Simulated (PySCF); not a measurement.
**NMR shielding calculation of Si2P2NH9**

System: Si2P2NH9.
Method: GIAO B97-2/STO-3G NMR shielding, non-relativistic, gas phase (PySCF 2.14.0).

Some settings of this run were made unusual or wrong on purpose. The geometry comes from this level: GFN2-xTB. Figures and captions count atoms from 1; the log counts them from 0 in places.

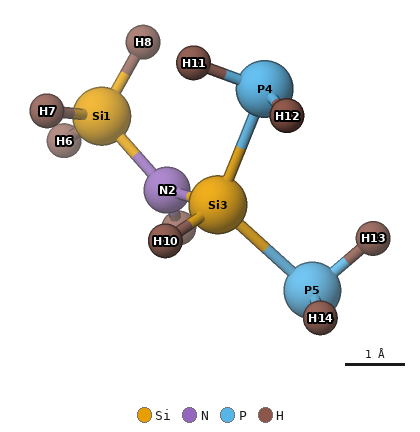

*The input geometry (ball-and-stick view, seen at a tilt; atoms are numbered from 1 in the order of the input).*

Bond lengths as drawn: H–N 1.01 Å, H–P 1.38 to 1.39 Å, H–Si 1.46 to 1.48 Å, N–Si 1.73 to 1.74 Å and P–Si 2.25 Å.

Input:
```
{"job": {"kind": "nmr", "xc": "B97-2", "basis": "STO-3G", "pop": true, "scf": {"aux": "def2-universal-jfit", "level_shift": 2.0, "max_cycle": 98}}, "charge": 0, "multiplicity": 1}
Si    -2.383223     0.240979     0.172876
N     -0.967119    -0.591682     0.733733
Si     0.667613    -0.035210     0.744813
P      1.080020     0.972394    -1.228220
P      1.923477    -1.875933     1.071547
H     -3.508267    -0.556884     0.650470
H     -2.357381     1.580479     0.762362
H     -2.363382     0.342624    -1.288291
H     -1.105196    -1.535716     1.054870
H      0.854337     0.874243     1.893318
H      0.385320     2.123892    -0.904763
H      2.290970     1.517348    -0.829582
H      2.492451    -1.871172    -0.188835
H      2.989701    -1.185834     1.613561
```

The first line tells a small driver script what to run in PySCF; the rest is the geometry in Å.

Machine: 1 CPU thread, shared host.

Run as:
```bash
OMP_NUM_THREADS=1 python <driver script> task.json out
```

What the program printed:
```
final grid: 107048 points
cycle   1  E = -1305.0824614941  dE = -3.052e-01  |g| = 6.339e-01  |ddm| = 4.268e+00
cycle   2  E = -1305.1709173080  dE = -8.846e-02  |g| = 3.195e-01  |ddm| = 4.184e-01
cycle   3  E = -1305.1980130577  dE = -2.710e-02  |g| = 2.189e-01  |ddm| = 2.113e-01
cycle   4  E = -1305.2106109821  dE = -1.260e-02  |g| = 1.612e-01  |ddm| = 1.424e-01
cycle   5  E = -1305.2175426855  dE = -6.932e-03  |g| = 1.209e-01  |ddm| = 1.061e-01
cycle   6  E = -1305.2213011769  dE = -3.758e-03  |g| = 9.213e-02  |ddm| = 7.732e-02
cycle   7  E = -1305.2234135269  dE = -2.112e-03  |g| = 7.120e-02  |ddm| = 5.751e-02
cycle   8  E = -1305.2246443416  dE = -1.231e-03  |g| = 5.563e-02  |ddm| = 4.352e-02
cycle   9  E = -1305.2253881437  dE = -7.438e-04  |g| = 4.354e-02  |ddm| = 3.366e-02
cycle  10  E = -1305.2258256556  dE = -4.375e-04  |g| = 3.462e-02  |ddm| = 2.557e-02
cycle  11  E = -1305.2260984615  dE = -2.728e-04  |g| = 2.754e-02  |ddm| = 2.008e-02
cycle  12  E = -1305.2262686799  dE = -1.702e-04  |g| = 2.203e-02  |ddm| = 1.577e-02
cycle  13  E = -1305.2263763396  dE = -1.077e-04  |g| = 1.766e-02  |ddm| = 1.251e-02
cycle  14  E = -1305.2264451979  dE = -6.886e-05  |g| = 1.419e-02  |ddm| = 9.985e-03
cycle  15  E = -1305.2264892199  dE = -4.402e-05  |g| = 1.144e-02  |ddm| = 7.966e-03
cycle  16  E = -1305.2265177201  dE = -2.850e-05  |g| = 9.241e-03  |ddm| = 6.408e-03
cycle  17  E = -1305.2265363384  dE = -1.862e-05  |g| = 7.473e-03  |ddm| = 5.192e-03
cycle  18  E = -1305.2265485362  dE = -1.220e-05  |g| = 6.053e-03  |ddm| = 4.215e-03
cycle  19  E = -1305.2265565511  dE = -8.015e-06  |g| = 4.915e-03  |ddm| = 3.428e-03
cycle  20  E = -1305.2265618463  dE = -5.295e-06  |g| = 4.001e-03  |ddm| = 2.793e-03
cycle  21  E = -1305.2265653596  dE = -3.513e-06  |g| = 3.260e-03  |ddm| = 2.283e-03
cycle  22  E = -1305.2265677066  dE = -2.347e-06  |g| = 2.660e-03  |ddm| = 1.875e-03
cycle  23  E = -1305.2265692768  dE = -1.570e-06  |g| = 2.173e-03  |ddm| = 1.541e-03
cycle  24  E = -1305.2265703295  dE = -1.053e-06  |g| = 1.781e-03  |ddm| = 1.268e-03
cycle  25  E = -1305.2265710395  dE = -7.099e-07  |g| = 1.461e-03  |ddm| = 1.046e-03
cycle  26  E = -1305.2265715203  dE = -4.809e-07  |g| = 1.199e-03  |ddm| = 8.653e-04
cycle  27  E = -1305.2265718465  dE = -3.261e-07  |g| = 9.863e-04  |ddm| = 7.166e-04
cycle  28  E = -1305.2265720687  dE = -2.223e-07  |g| = 8.119e-04  |ddm| = 5.950e-04
cycle  29  E = -1305.2265722202  dE = -1.515e-07  |g| = 6.694e-04  |ddm| = 4.936e-04
cycle  30  E = -1305.2265723239  dE = -1.037e-07  |g| = 5.525e-04  |ddm| = 4.107e-04
cycle  31  E = -1305.2265723950  dE = -7.112e-08  |g| = 4.564e-04  |ddm| = 3.420e-04
cycle  32  E = -1305.2265724439  dE = -4.892e-08  |g| = 3.774e-04  |ddm| = 2.852e-04
cycle  33  E = -1305.2265724776  dE = -3.367e-08  |g| = 3.125e-04  |ddm| = 2.378e-04
cycle  34  E = -1305.2265725008  dE = -2.325e-08  |g| = 2.588e-04  |ddm| = 1.987e-04
cycle  35  E = -1305.2265725169  dE = -1.608e-08  |g| = 2.147e-04  |ddm| = 1.661e-04
cycle  36  E = -1305.2265725281  dE = -1.116e-08  |g| = 1.782e-04  |ddm| = 1.391e-04
cycle  37  E = -1305.2265725358  dE = -7.734e-09  |g| = 1.480e-04  |ddm| = 1.165e-04
cycle  38  E = -1305.2265725412  dE = -5.387e-09  |g| = 1.230e-04  |ddm| = 9.765e-05
cycle  39  E = -1305.2265725449  dE = -3.741e-09  |g| = 1.024e-04  |ddm| = 8.186e-05
cycle  40  E = -1305.2265725475  dE = -2.623e-09  |g| = 8.524e-05  |ddm| = 6.878e-05
cycle  41  E = -1305.2265725494  dE = -1.825e-09  |g| = 7.102e-05  |ddm| = 5.777e-05
cycle  42  E = -1305.2265725506  dE = -1.284e-09  |g| = 5.919e-05  |ddm| = 4.857e-05
cycle  43  E = -1305.2265725515  dE = -8.922e-10  |g| = 4.938e-05  |ddm| = 4.087e-05
cycle  44  E = -1305.2265725522  dE = -6.289e-10  |g| = 4.123e-05  |ddm| = 3.437e-05
cycle  45  E = -1305.2265725526  dE = -4.370e-10  |g| = 3.444e-05  |ddm| = 2.895e-05
cycle  46  E = -1305.2265725529  dE = -3.156e-10  |g| = 2.878e-05  |ddm| = 2.440e-05
level shift removed, Fock matrix diagonalised once more
converged SCF energy = -1305.2265725529

GIAO shielding tensors (ppm)
atom      isotropic    diamagn.    paramagn.     s11        s22        s33       span
  0 Si     570.938     868.834    -297.896    528.135    541.658    643.021    114.885
  1 N      375.976     314.806      61.169    320.576    347.666    459.685    139.108
  2 Si     503.257     872.073    -368.816    432.309    509.234    568.229    135.920
  3 P      745.789     957.408    -211.619    704.249    737.007    796.110     91.861
  4 P      739.298     955.762    -216.464    698.013    744.560    775.321     77.308
  5 H       31.204      31.082       0.122     26.609     28.585     38.419     11.811
  6 H       31.367      32.826      -1.459     27.025     29.418     37.657     10.632
  7 H       31.223      32.879      -1.656     26.657     29.897     37.115     10.458
  8 H       36.600      33.387       3.213     22.594     34.609     52.595     30.001
  9 H       30.855      33.980      -3.125     26.940     28.108     37.518     10.578
 10 H       33.636      35.205      -1.568     27.323     32.067     41.519     14.196
 11 H       33.718      33.728      -0.010     27.837     30.980     42.336     14.499
 12 H       33.644      33.659      -0.015     27.637     32.010     41.284     13.647
 13 H       33.584      32.471       1.112     28.136     30.438     42.177     14.041
```

What the run reported:

```csv
quantity,value
outcome,converged
total energy,−1305.226573 hartree
HOMO,−2.96 eV
LUMO,5.30 eV
dipole moment,0.53 D
"isotropic shielding, Si",503.3 to 570.9 ppm
"isotropic shielding, N",376.0 ppm
"isotropic shielding, P",739.3 to 745.8 ppm
"isotropic shielding, H",30.9 to 36.6 ppm
wall time,8.6 s
peak memory,0.36 GiB
```

What went wrong:

Some settings of this run were drawn to be unusual or wrong. It converged; results that depend on the unusual settings are not reference values.

Hardware: one thread of Intel Xeon Platinum 8488C. The machine was shared with other jobs.
